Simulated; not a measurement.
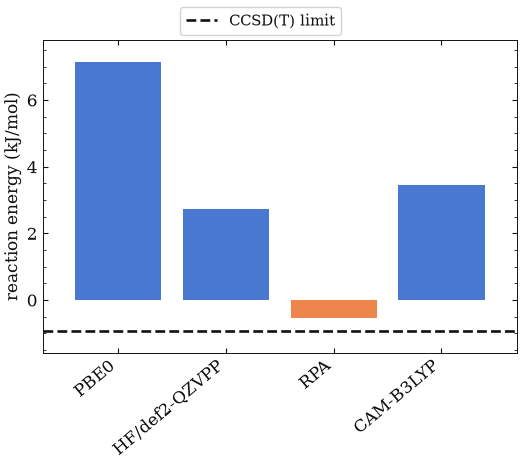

Electronic reaction energy of CH₆GeS₂ (CS[S][GeH3]) + C₂H₈ClNSi (CCN[SiH2]Cl) → GeSiNH₆Cl (Cl[SiH2][NH][GeH3]) + C₃H₈S₂ (CCSSC) (SMILES in brackets) at several levels (functionals in def2-TZVPP unless a basis is named), isolated molecules at PBE0-D4 triple-zeta geometries, minima by their frequencies, no zero-point or thermal terms. The line is frozen-core CCSD(T) at the basis limit (MP2 extrapolated from triple and quadruple zeta, plus CCSD(T) less MP2 in a smaller set). RPA holds a correlation term that converges slowly with the basis, so part of the distance to the limit is basis error.

What range do the values span, the line included?

Answer. From −0.9 kJ/mol (CCSD(T) limit) to 7.1 kJ/mol (PBE0).

Give the values.

Answer.
| level | kJ/mol | less CCSD(T) limit |
| --- | --- | --- |
| PBE0 | 7.1 | 8.1 |
| HF/def2-QZVPP | 2.7 | 3.7 |
| RPA | −0.5 | 0.4 |
| CAM-B3LYP | 3.5 | 4.4 |
| CCSD(T) limit | −0.9 | 0.0 |

Known limits of this run: no scalar relativity up to krypton; outer-core shells are correlated without core-valence functions, which makes the correlated values less sure; one conformer of each flexible molecule.
